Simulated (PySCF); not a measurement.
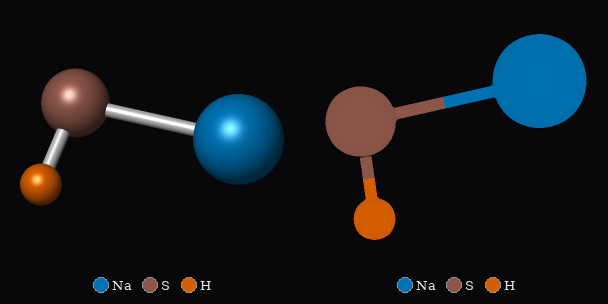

The same structure drawn twice, from different directions.

The geometry was computed by an optimisation with PBE0-D3(BJ)/def2-SVP. No frequency run is at hand to confirm it as a minimum.

Identify the structure.

Formula HNaS. As SMILES it reads `[Na][SH]`. Coordination: 1 S bent.

The PBE0-D3(BJ)/def2-SVP geometry optimisation behind this (3 atoms in its input) needed 1.5 s of wall time on one thread (processor not recorded).
